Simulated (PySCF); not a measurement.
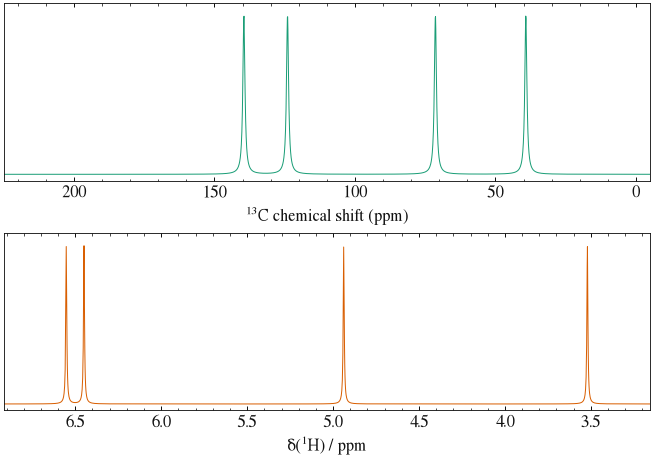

GIAO shifts, PBE0/pcSseg-1, PySCF 2.14.0, at a GFN2-xTB geometry (no frequency check), against TMS for ¹³C and TMS for ¹H computed at the same level. Gas phase, fully decoupled, line heights follow the number of nuclei, widths are arbitrary (no quadrupolar broadening); values of one conformer, averaged over methyl-type rotors and exact or near symmetry.

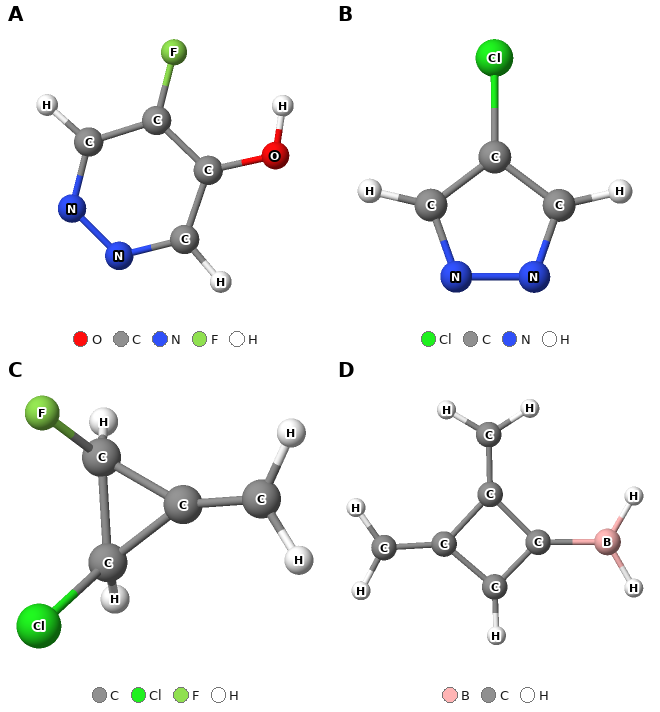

Which molecule was computed? Choose among the lettered structures. Charge and spin: A neutral singlet; B −1 singlet; C neutral singlet; D neutral singlet.

Structure C, C₄H₄ClF, SMILES C=C1[C@@H](Cl)[C@H]1F. Its ¹³C signals: 139.5 (1 C), 124.0 (1 C), 71.4 (1 C), 39.2 (1 C) ppm. Its ¹H signals: 6.55 (1 H), 6.45 (1 H), 4.94 (1 H), 3.52 (1 H) ppm.

Note: the tight-binding geometry is rougher than a DFT one and adds to the error.

Cost: 4 timed runs behind this (PBE0/pcSseg-1 NMR shielding; inputs of 8 to 14 atoms) took 8.3 to 16 s of wall time each, on one thread of various AMD EPYC, Arm Neoverse and Intel Xeon processors. The hosts were shared with other jobs, which can slow a run.
